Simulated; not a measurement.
# Bands of MoSi₂P₄ bilayer along high-symmetry lines in an electric field

MoSi₂P₄ bilayer, with a = 3.413 Å in the plane. Computed with PBE (a plane-wave cutoff of 420 eV and 18 × 18 × 1 k-points). The field stands at right angles to the layer. Each panel has its zero at its own valence-band top.

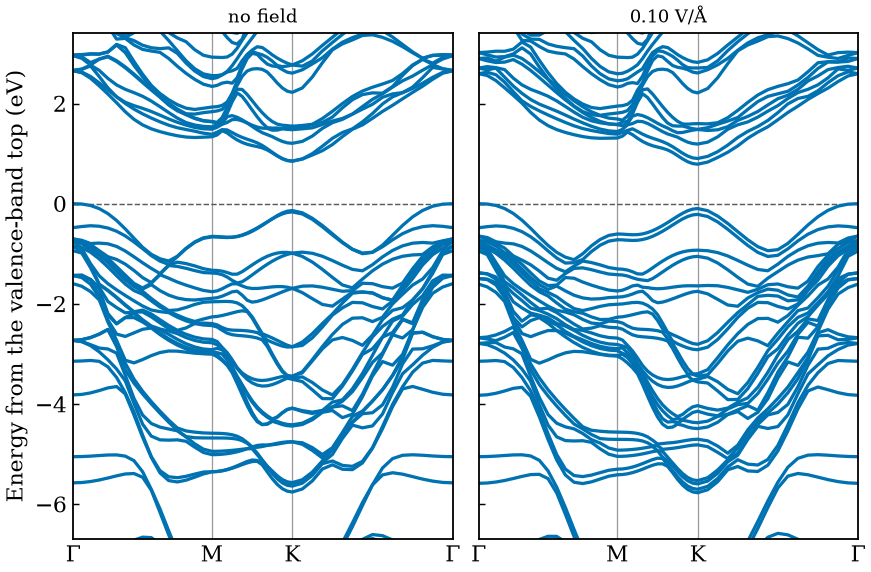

| field | gap on the path (eV) | smallest vertical gap (eV) | valence top | conduction bottom |
| --- | --- | --- | --- | --- |
| no field | 0.85 | 0.99 | Γ | K |
| 0.10 V/Å | 0.79 | 0.89 | Γ | K |

The gap on this path is largest with no field, 0.85 eV, and smallest with 0.10 V/Å, 0.79 eV. Gaps from PBE tend to fall short of measured ones, often by a third or more. Spin–orbit coupling isn't included.

Wall times of the underlying runs (PBE-D3(BJ), Si2MoP4, 14 atoms, k-mesh 18×18×1, cutoff 420 eV), all on 4 threads of Intel Xeon Platinum 8375C at 2.90GHz (Ice Lake), shared host:

| run | wall time |
| --- | --- |
| SCF, bands and DOS | 70 s |
| SCF and bands | 53 s |
